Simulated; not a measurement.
F$_{3}$HSTi (SMILES [F][Ti]([F])([F])[SH])

```json
{"atom": "F", "x (Å)": "-0.6024", "y (Å)": "-0.8110", "z (Å)": "1.5731"}
{"atom": "Ti", "x (Å)": "0.2666", "y (Å)": "-0.4697", "z (Å)": "0.0995"}
{"atom": "F", "x (Å)": "1.9651", "y (Å)": "-0.8052", "z (Å)": "0.2476"}
{"atom": "F", "x (Å)": "-0.4747", "y (Å)": "-1.3928", "z (Å)": "-1.1817"}
{"atom": "S", "x (Å)": "0.1166", "y (Å)": "1.7481", "z (Å)": "-0.3752"}
{"atom": "H", "x (Å)": "-1.2293", "y (Å)": "1.6667", "z (Å)": "-0.4096"}
```

Geometry: PBE0-D4/def2-TZVP.

Theory: RKS PBE0-D4/def2-TZVPP.

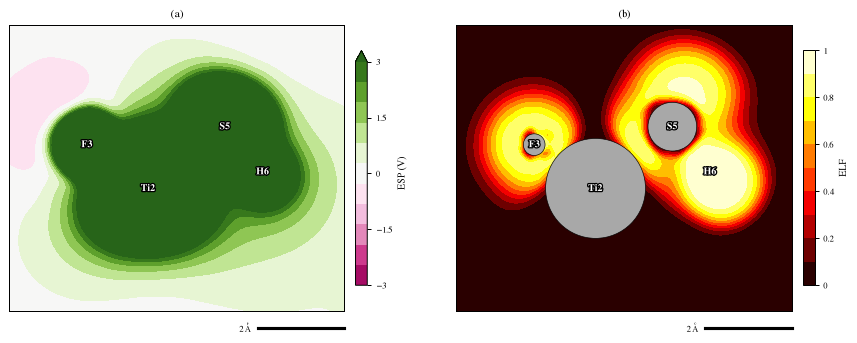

Figure 1. (a) electrostatic potential; (b) ELF on the plane of atoms Ti2, S5 and H6. Grey discs cover the atomic cores in the ELF map.

Q: What does the map show?

A:
- Atoms in the plane: Ti, F, S and H.
- Ti–F (1.74 Å): the ELF peaks at about 0.80 in the valence shell of F, 0.5 Å from its nucleus, and drops to about 0.25 between the two atoms.
- Ti–S (2.27 Å): the ELF peaks at about 0.90 in the valence shell of S, 0.9 Å from its nucleus, and is about 0.60 at the midpoint.
- S–H (1.35 Å): the ELF climbs to about 1 towards the hydrogen, as it does in any bond to H.
- In this plane, outside the dense part of the molecule, the potential is most negative (−0.6 V) near F3.

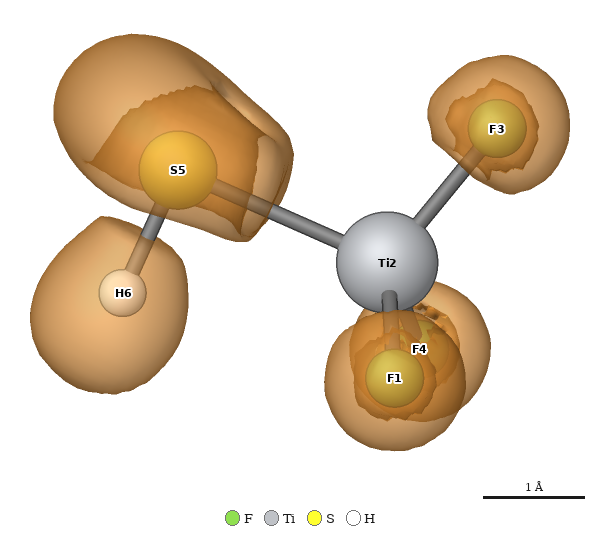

Figure 2. Isosurface of the electron localisation function at 0.8 (orange), seen across its widest extent. Only the valence region is drawn (cores and ρ < 0.01 e/Å³ removed).

Q: Where are the electrons localised?

A: At this value the surface marks out one region around a hydrogen nucleus, three regions wrapped around F (the valence shell of each) and one region wrapped around S (its valence shell).

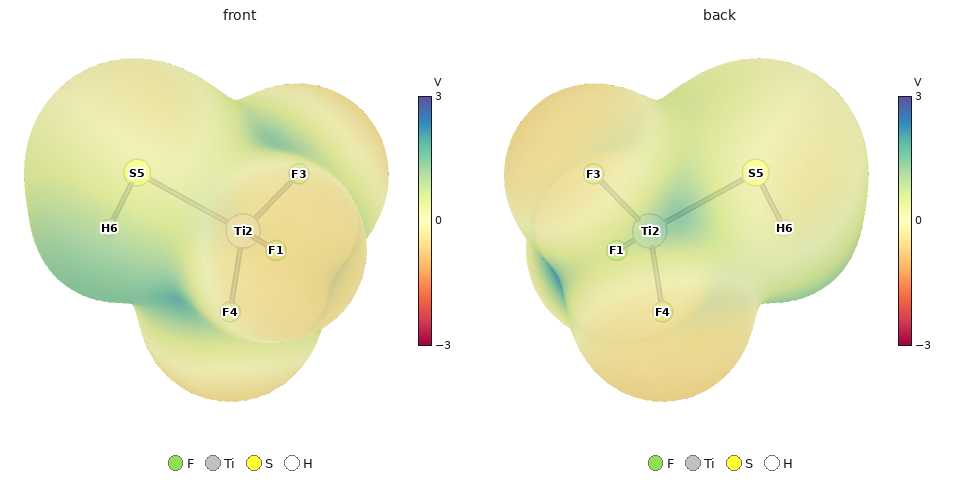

Figure 3. The molecular electrostatic potential painted on the density surface at 0.001 e/bohr³, seen from the front and from behind; red is negative and blue positive.

Q: Which sites attract a positive test charge, and which a negative one?

A: A positive charge is drawn to the negative regions and a negative charge to the positive ones. The most negative region (about −0.6 V) lies over F1 and F4, the most positive (about +2.0 V) over Ti2.

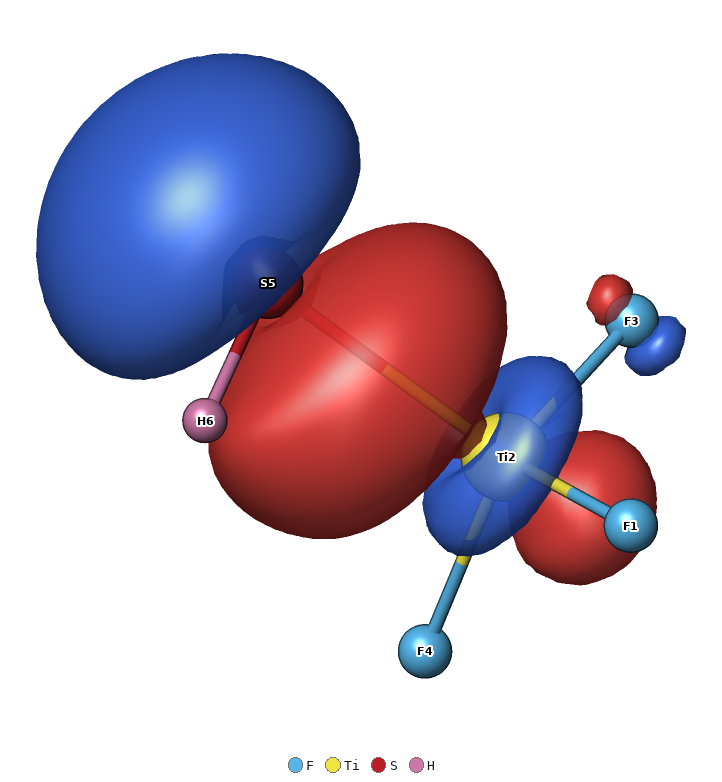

Figure 4. The HOMO−1 at ±0.1 Å⁻³ᐟ² (blue and red are the two phases), seen at a tilt.

Q: Where does this orbital lie, and at what energy?

A: It lies mainly on S5 (about 75 %) and Ti2 (about 20 %). Its energy is −9.62 eV.

Run time: a run of the PBE0-D4/def2-TZVPP single point behind this (6 atoms in its input) took 17 s of wall time on 4 threads of Intel Xeon at 2.5 GHz. Launch command: `dft run in.yaml --threads 4 --pin off --events-out ev --progress --plain --max-ram 10444MiB`. The host was shared, and the program was a development build.
